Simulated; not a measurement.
A series of calculations on C$_{2}$H$_{11}$AsSi

Part 1: Relaxation

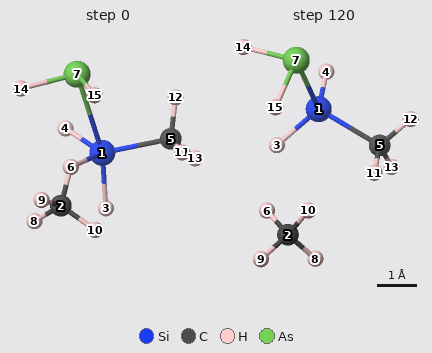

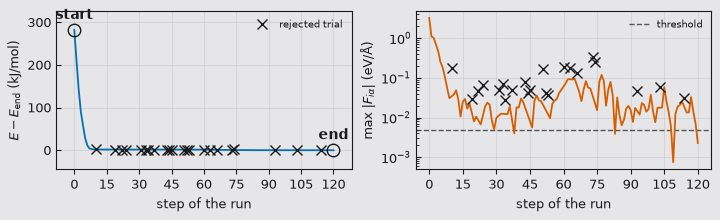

First and last geometry of a relaxation of C2H11AsSi (started from a transition state, displaced along its imaginary mode), with the history of the run. Style: ball-and-stick. Shown at a tilt.

Method: RKS PBE0-D4/def2-TZVP. Settings: force threshold 0.005 eV/Å; at most 200 steps.

> Read the history and describe the run.

It converged. The largest move after the best rigid fit is that of H8, 2.13 Å. Largest moves by element: H 2.13 Å, Si 1.16 Å, C 1.03 Å, As 0.37 Å. Some distances before and after: Si1–C2 2.339 → 4.143 Å, Si1–H6 1.710 → 3.421 Å, Si1–As7 2.732 → 2.368 Å, Si1–H3 1.572 → 1.489 Å. Bonds break, among them: Si1–H6 (1.71 → 3.42 Å). Bond angles that change, for instance: H3–Si1–As7 160.7° → 111.9°, H4–Si1–As7 84.9° → 106.6°, C5–Si1–As7 89.0° → 109.6°. Over 98 accepted moves (120 points after the start) the energy falls by 281.9 kJ/mol. The largest force component goes from 3.2 to 0.0023 eV/Å. The line search rejected the trial steps at points 10, 19, 22, 24, 31, 33, 34, 37 and more of the run, counted from 0. The forces were under the threshold at step 38 (counted from 0), but the run went on from there. Cost: 4.8 min on 8 threads of Arm Neoverse V2, with other jobs on the host.

```json
{"step": "0", "E − E(0), kJ/mol": "0.00", "largest force component, eV/Å": "3.2402", "note": ""}
{"step": "1", "E − E(0), kJ/mol": "-70.89", "largest force component, eV/Å": "1.1090", "note": ""}
{"step": "2", "E − E(0), kJ/mol": "-138.32", "largest force component, eV/Å": "1.0200", "note": ""}
{"step": "3", "E − E(0), kJ/mol": "-190.25", "largest force component, eV/Å": "0.7022", "note": ""}
{"step": "4", "E − E(0), kJ/mol": "-223.20", "largest force component, eV/Å": "0.4733", "note": ""}
{"step": "5", "E − E(0), kJ/mol": "-253.28", "largest force component, eV/Å": "0.2533", "note": ""}
{"step": "6", "E − E(0), kJ/mol": "-270.11", "largest force component, eV/Å": "0.1844", "note": ""}
{"step": "7", "E − E(0), kJ/mol": "-277.70", "largest force component, eV/Å": "0.1058", "note": ""}
{"step": "8", "E − E(0), kJ/mol": "-279.07", "largest force component, eV/Å": "0.0564", "note": ""}
{"step": "9", "E − E(0), kJ/mol": "-279.99", "largest force component, eV/Å": "0.0310", "note": ""}
{"step": "10", "E − E(0), kJ/mol": "-279.84", "largest force component, eV/Å": "0.1817", "note": "rejected"}
{"step": "16", "E − E(0), kJ/mol": "-280.25", "largest force component, eV/Å": "0.0295", "note": ""}
{"step": "22", "E − E(0), kJ/mol": "-280.28", "largest force component, eV/Å": "0.0474", "note": "rejected"}
{"step": "27", "E − E(0), kJ/mol": "-280.31", "largest force component, eV/Å": "0.0212", "note": ""}
{"step": "33", "E − E(0), kJ/mol": "-280.31", "largest force component, eV/Å": "0.0694", "note": "rejected"}
{"step": "39", "E − E(0), kJ/mol": "-280.35", "largest force component, eV/Å": "0.0182", "note": ""}
{"step": "45", "E − E(0), kJ/mol": "-280.35", "largest force component, eV/Å": "0.0506", "note": "rejected"}
{"step": "51", "E − E(0), kJ/mol": "-280.24", "largest force component, eV/Å": "0.1663", "note": "rejected"}
{"step": "56", "E − E(0), kJ/mol": "-280.46", "largest force component, eV/Å": "0.0267", "note": ""}
{"step": "62", "E − E(0), kJ/mol": "-280.63", "largest force component, eV/Å": "0.0934", "note": ""}
{"step": "68", "E − E(0), kJ/mol": "-281.05", "largest force component, eV/Å": "0.0259", "note": ""}
{"step": "74", "E − E(0), kJ/mol": "-279.16", "largest force component, eV/Å": "0.2581", "note": "rejected"}
{"step": "79", "E − E(0), kJ/mol": "-281.61", "largest force component, eV/Å": "0.0199", "note": ""}
{"step": "85", "E − E(0), kJ/mol": "-281.77", "largest force component, eV/Å": "0.0116", "note": ""}
{"step": "91", "E − E(0), kJ/mol": "-281.81", "largest force component, eV/Å": "0.0078", "note": ""}
{"step": "97", "E − E(0), kJ/mol": "-281.84", "largest force component, eV/Å": "0.0141", "note": ""}
{"step": "103", "E − E(0), kJ/mol": "-281.86", "largest force component, eV/Å": "0.0582", "note": "rejected"}
{"step": "108", "E − E(0), kJ/mol": "-281.88", "largest force component, eV/Å": "0.0059", "note": ""}
{"step": "114", "E − E(0), kJ/mol": "-281.88", "largest force component, eV/Å": "0.0318", "note": "rejected"}
{"step": "120", "E − E(0), kJ/mol": "-281.90", "largest force component, eV/Å": "0.0023", "note": ""}
```

Part 2: Relaxation

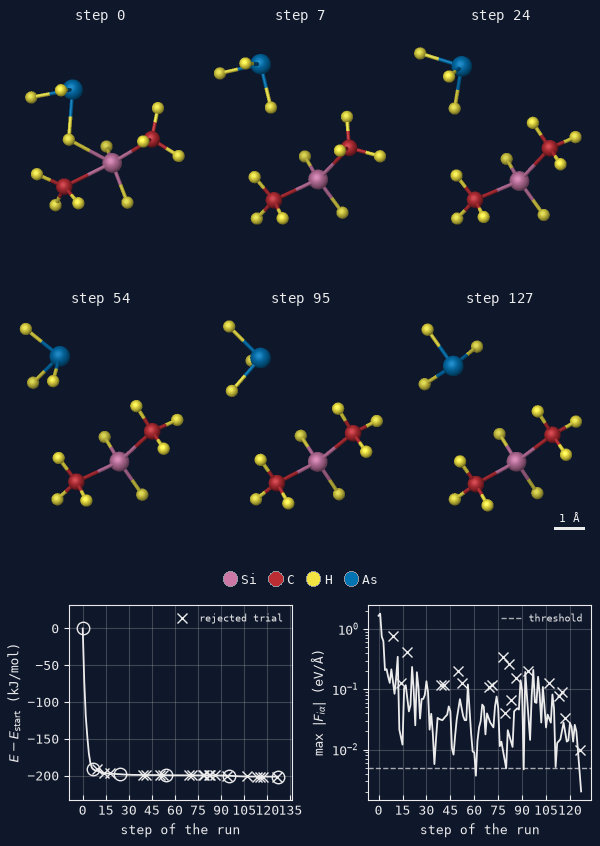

Frames of a relaxation of C2H11AsSi (started from a transition state, displaced along its imaginary mode), marked on the history of the run. Style: ball-and-stick. Shown face on.

Level of theory: RKS PBE0-D4/def2-TZVP.

The input:
```yaml
crystal:
  periodic: [false, false, false]
  atoms:
    - {symbol: Si, position_ang: [-0.629690, -0.334263, -0.665923]}
    - {symbol: C, position_ang: [0.785813, -1.468373, 0.179482]}
    - {symbol: H, position_ang: [-0.587510, -1.202913, -1.846225]}
    - {symbol: H, position_ang: [-2.018574, -0.521530, -0.132348]}
    - {symbol: C, position_ang: [-0.208764, 1.374619, -1.368344]}
    - {symbol: H, position_ang: [0.106461, -0.230167, 0.963280]}
    - {symbol: As, position_ang: [-0.577088, 1.081229, 1.826720]}
    - {symbol: H, position_ang: [0.284653, -2.416763, 0.106022]}
    - {symbol: H, position_ang: [1.294441, -1.454501, 1.165127]}
    - {symbol: H, position_ang: [1.571253, -1.359622, -0.569548]}
    - {symbol: H, position_ang: [0.860220, 1.566831, -1.218979]}
    - {symbol: H, position_ang: [-0.747737, 2.226808, -0.934721]}
    - {symbol: H, position_ang: [-0.387851, 1.351884, -2.436999]}
    - {symbol: H, position_ang: [-0.611519, -0.024085, 2.857274]}
    - {symbol: H, position_ang: [0.865991, 1.410945, 2.075180]}
basis:
  gaussian: {orbitals: def2-TZVP}
hamiltonian: {xc: pbe0, dispersion: d4}
relax: {f_tol: 0.005, max_steps: 200}
```

Launched with:
```bash
dft run in.yaml --threads 8 --pin off --events-out ev --progress --plain --max-ram 19148MiB
```

Question: Describe the path.

Answer: After 107 accepted moves (127 points after the start) the energy has fallen by 201.2 kJ/mol. The largest force component goes from 1.7 to 0.002 eV/Å. The line search rejected the trial steps at points 9, 14, 18, 39, 41, 50, 52, 69 and more of the run, counted from 0. The forces were under the threshold at step 61 (counted from 0), but the run went on from there. The atom that moves furthest after the best rigid fit is H6 (2.82 Å). By element the largest moves are H 2.82 Å, As 0.72 Å, C 0.70 Å, Si 0.58 Å. Near-neighbour distances that change, for instance: C2–H6 1.615 → 4.941 Å, Si1–H6 1.791 → 4.178 Å, Si1–As7 2.867 → 3.932 Å, H6–As7 1.712 → 1.520 Å. Among the angles between lasting bonds that change: Si1–C2–H9 133.8° → 110.6°, C2–Si1–H3 89.1° → 109.6°, H6–As7–H14 78.0° → 92.5°. The run took 5.2 min on 8 threads of Arm Neoverse V2, with other jobs on the host. From step 0 to 7: H6 moves most (1.09 Å), energy −191.5 kJ/mol. From step 7 to 24: H atoms move most (0.91 Å), energy −6.42 kJ/mol. From step 24 to 54: H6 moves most (1.04 Å), energy −1.34 kJ/mol. From step 54 to 95: H15 moves most (1.03 Å), energy −0.77 kJ/mol. From step 95 to 127: H15 moves most (1.07 Å), energy −1.18 kJ/mol.

Part 3: Reaction

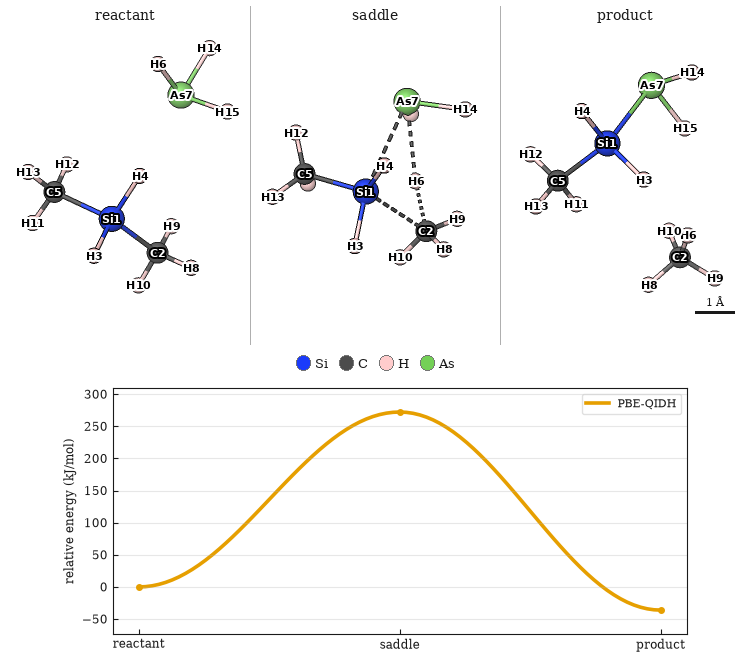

A reaction step of C₂H₁₁AsSi, with its energy diagram. The picture is a ball-and-stick view, seen from a free direction. Dashed sticks mark bonds that form or break.

Stationary points at PBE0-D4/def2-TZVP, single-point energies with PBE-QIDH (def2-TZVPP where no basis is named). The energies are electronic, without zero-point or thermal terms, and both ends are the minima reached downhill from the saddle, with any fragments still in contact.

**What happens, and what does it cost?**

Counted by bonded pieces, the reactant holds AsH₃ + C₂H₈Si and the product holds CH₄ + CH₇AsSi. From the reactant over the saddle to the product, bonds form: Si1–As7 (3.93 → 2.80 → 2.37 Å), C2–H6 (4.94 → 1.32 → 1.09 Å). Bonds break: Si1–C2 (1.87 → 2.17 → 4.14 Å), H6–As7 (1.52 → 2.07 → 3.98 Å). The saddle has one imaginary mode, 1067i cm⁻¹. With PBE-QIDH the barrier is 272.2 kJ/mol from the reactant and 308.3 kJ/mol from the product, and the product lies 36.1 kJ/mol below the reactant.

Limits of the set-up: the start holds two separate molecules, 3.1 Å apart at their closest, whose relative position is a soft coordinate.
